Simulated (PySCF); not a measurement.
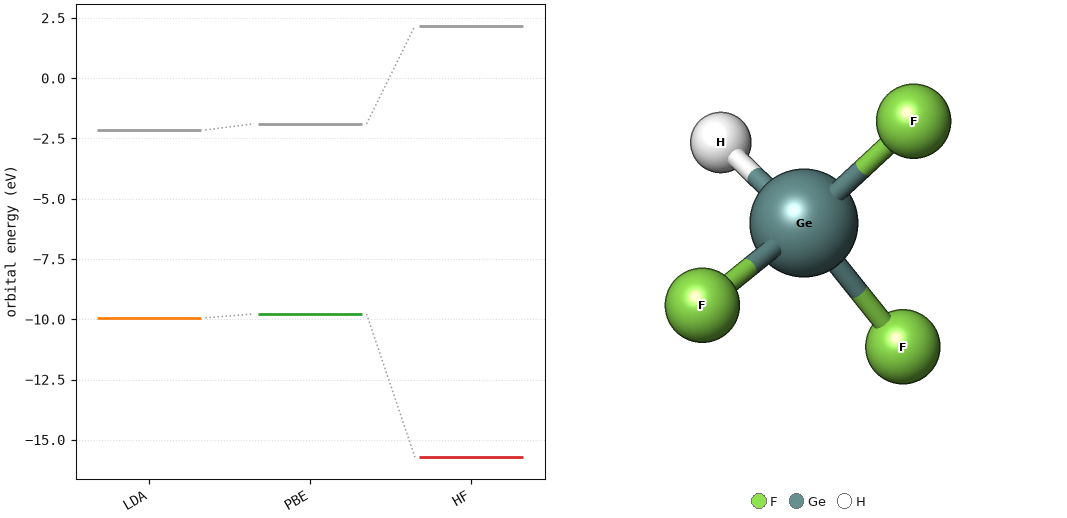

Frontier orbital energies of GeHF₃, SMILES [F][GeH]([F])[F], singlet at one geometry, def2-SVPD, PySCF, at a PBE0-D3(BJ)/def2-SVP geometry (no frequency check). Empty levels are grey, levels within 0.1 eV stand side by side; all columns show the same few orbitals around the gap. Dotted lines join the HOMOs and the LUMOs.

### Compare the HOMO-LUMO separations.

The separation grows from 7.79 eV (LDA) to 17.89 eV (HF).

```
level  HOMO (eV)  LUMO (eV)  separation (eV)
  LDA      −9.94      −2.15             7.79
  PBE      −9.78      −1.89             7.89
   HF     −15.72       2.17            17.89
```

Caveats, for all or some of the runs: empty levels above zero depend strongly on the basis.

Run times: 3 timed runs behind this (inputs of 5 atoms) took 5.3 to 58 s of wall time each, on one thread of Arm Neoverse V1. The hosts were shared, so the times are rough.
